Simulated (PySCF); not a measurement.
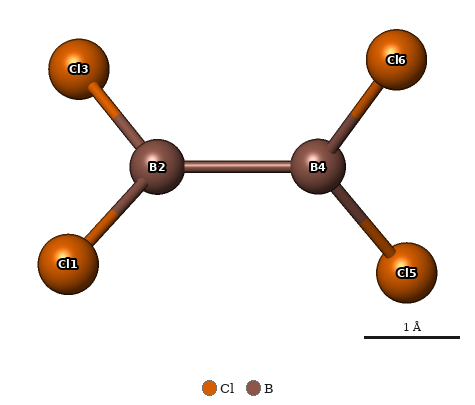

**Figure 1.** The structure (ball-and-stick view, seen on its broad side; atoms are numbered from 1 in the order of the input).

Excited-state calculation of B2Cl4

- system: B2Cl4 (Diboron tetrachloride), SMILES ClB(Cl)B(Cl)Cl
- method: TDDFT CAM-B3LYP/def2-SVPD, vertical, gas phase, core orbitals frozen in the response (PySCF 2.14.0)

The geometry comes from this level: PBE0-D3(BJ)/def2-SVP.

## The program's output
```
coarse grid: 8672 points
cycle   1  E = -1889.8276724540  dE =  7.880e-01  |g| = 4.372e-01  |ddm| = 3.223e+00
cycle   2  E = -1889.8077682384  dE =  1.990e-02  |g| = 5.527e-01  |ddm| = 1.393e+00
cycle   3  E = -1889.8926656209  dE = -8.490e-02  |g| = 2.043e-02  |ddm| = 7.691e-01
cycle   4  E = -1889.8929423753  dE = -2.768e-04  |g| = 7.555e-03  |ddm| = 7.402e-02
cycle   5  E = -1889.8929634060  dE = -2.103e-05  |g| = 1.647e-03  |ddm| = 2.104e-02
cycle   6  E = -1889.8929647563  dE = -1.350e-06  |g| = 1.786e-04  |ddm| = 4.264e-03
final grid: 69400 points
cycle   7  E = -1890.0860166306  dE = -1.049e-05  |g| = 1.967e-03  |ddm| = 3.052e-02
cycle   8  E = -1890.0860170972  dE = -4.666e-07  |g| = 1.420e-03  |ddm| = 4.819e-03
cycle   9  E = -1890.0860175447  dE = -4.475e-07  |g| = 2.827e-04  |ddm| = 2.269e-03
cycle  10  E = -1890.0860175692  dE = -2.456e-08  |g| = 7.212e-05  |ddm| = 5.160e-04
cycle  11  E = -1890.0860175711  dE = -1.920e-09  |g| = 1.199e-05  |ddm| = 1.446e-04
cycle  12  E = -1890.0860175712  dE = -5.139e-11  |g| = 4.166e-06  |ddm| = 2.876e-05
```

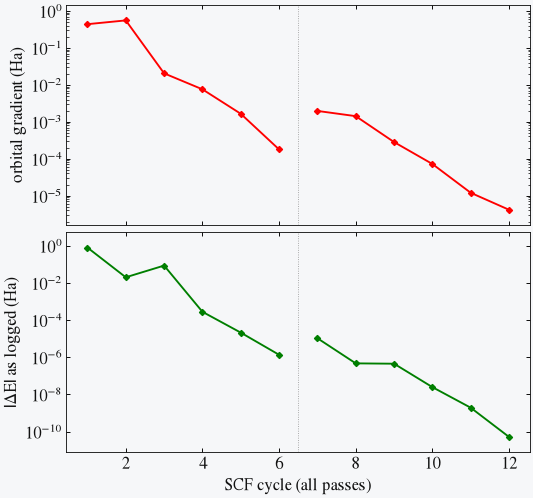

**Figure 2.** Convergence of the self-consistent field: orbital gradient and size of the energy change against the SCF cycle. The dotted line marks the change from a coarse to the final integration grid. The first 6 cycles use a coarse grid, the final grid takes over at cycle 7, and the field converges after 12 cycles in all.

```
converged SCF energy = -1890.0860175712

Static polarisability (au): isotropic 80.986, principal 78.362 79.097 85.497

Singlet excitations
state   eV       nm        f      main configurations
  1   5.1682    239.9   0.00483   H->L 0.94
  2   5.2120    237.9   0.00479   H->L+1 0.94
  3   5.9136    209.7   0.00000   H-1->L 0.49, H-2->L+1 0.31, H-1->L+1 0.17
  4   5.9238    209.3   0.00002   H-2->L 0.51, H-1->L+1 0.32, H-2->L+1 0.14
  5   6.8557    180.8   0.10435   H-3->L 0.61, H-4->L+1 0.23, H-5->L 0.12
  6   6.8711    180.4   0.00045   H-2->L+1 0.43, H-1->L 0.40
  7   6.8791    180.2   0.10704   H-3->L+1 0.54, H-4->L 0.31, H-5->L+1 0.12
  8   7.0207    176.6   0.08371   H-1->L+1 0.42, H-2->L 0.40, H-2->L+1 0.09
  9   7.3143    169.5   0.00003   H-4->L 0.60, H-3->L+1 0.36
 10   7.3299    169.1   0.00014   H-4->L+1 0.64, H-3->L 0.30

Triplet excitations (Tamm-Dancoff, eV): 4.5714 4.6239 5.7442 5.7521
Vertical ionisation energy (delta-SCF) = 10.8373 eV
Vertical electron affinity (delta-SCF) = 0.4379 eV
```

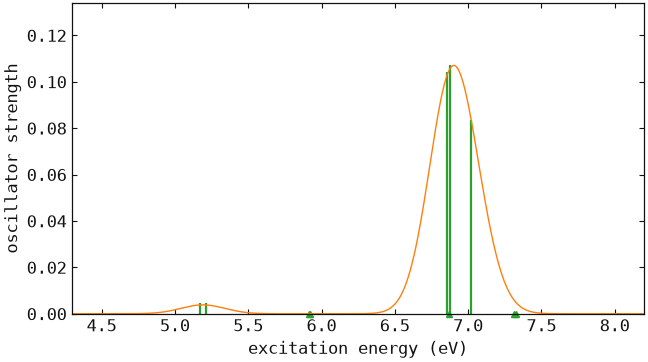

**Figure 3.** Computed excitations as sticks (degenerate states added up, dark ones marked on the axis), with a Gaussian envelope of 0.35 eV full width at half maximum, scaled to the tallest. Of the 10 states the lowest lies at 5.17 eV (f = 0.005); the strongest line is at 6.88 eV, or 180 nm (f = 0.107).

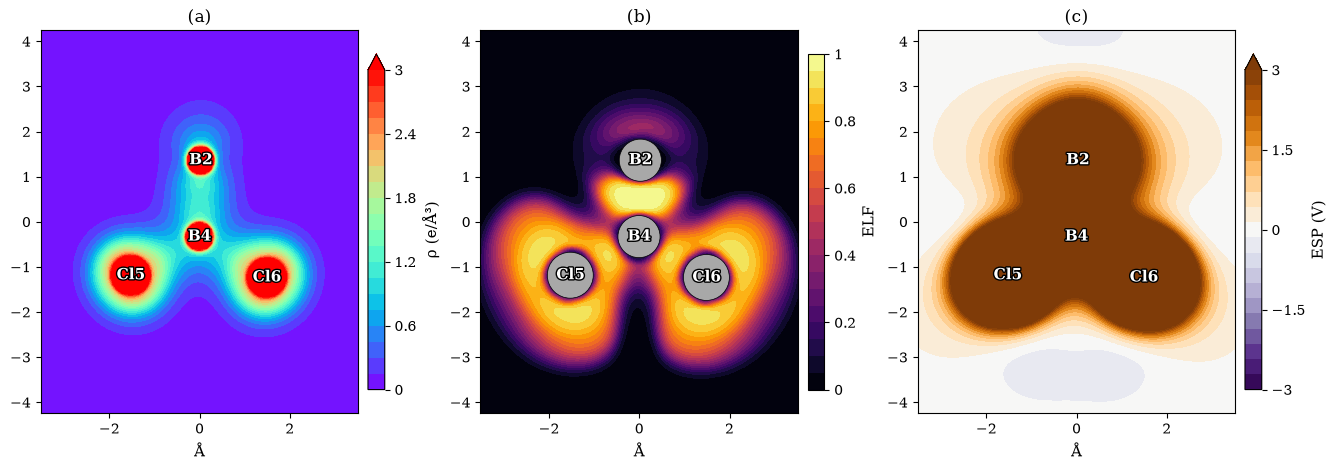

**Figure 4.** (a) electron density; (b) ELF; (c) molecular electrostatic potential on the plane of atoms B2, B4 and Cl5. Grey discs, where drawn, cover atomic cores. The section cuts through B and Cl sites. B–B (1.69 Å): ρ at the midpoint is about 1.1 e/Å³; the ELF peaks at about 1 between the atoms, which marks a shared electron pair. B–Cl (1.75 Å): ρ at the midpoint is about 1.4 e/Å³; the ELF peaks at about 0.90 between the atoms, which marks a shared but strongly polarised pair. The potential has no marked negative region in this plane.

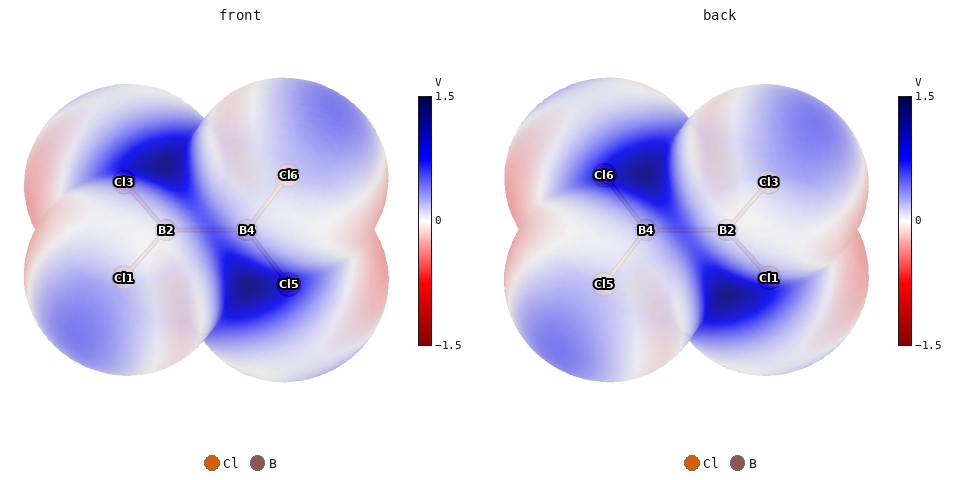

**Figure 5.** The molecular electrostatic potential painted on the density surface at 0.001 e/bohr³, seen at a tilt and from behind; the colour scale runs from red (negative) to blue (positive). Its dipole moment is zero.

This output came from the following input.

## Input
```
{"job": {"kind": "uv", "xc": "CAM-B3LYP", "basis": "def2-SVPD", "ip": true}, "charge": 0, "multiplicity": 1}
Cl    -1.661367    -1.267765     0.930677
B     -0.827412    -0.108409    -0.075890
Cl    -1.745121     0.863384    -1.201138
B      0.852157     0.075759     0.038406
Cl     1.915330    -0.900441    -0.945433
Cl     1.535784     1.245442     1.140958
```

The first line tells a small driver script what to run in PySCF; the rest is the geometry in Å.

Run as:
```bash
OMP_NUM_THREADS=1 python <driver script> task.json out
```

## Key numbers

```json
{"quantity": "outcome", "value": "converged"}
{"quantity": "total energy", "value": "−1890.086018 hartree"}
{"quantity": "HOMO", "value": "−10.02 eV"}
{"quantity": "LUMO", "value": "−1.03 eV"}
{"quantity": "dipole moment", "value": "0.01 D"}
{"quantity": "mean polarisability", "value": "80.99 a.u."}
{"quantity": "vertical ionisation energy", "value": "10.84 eV"}
{"quantity": "vertical electron affinity", "value": "0.44 eV"}
{"quantity": "lowest singlet excitation", "value": "5.17 eV"}
{"quantity": "hardware", "value": "1 CPU thread, shared host"}
{"quantity": "wall time", "value": "82 s"}
{"quantity": "peak memory", "value": "0.69 GiB"}
```

Hardware: one thread of Arm Neoverse V2. The machine was shared with other jobs.
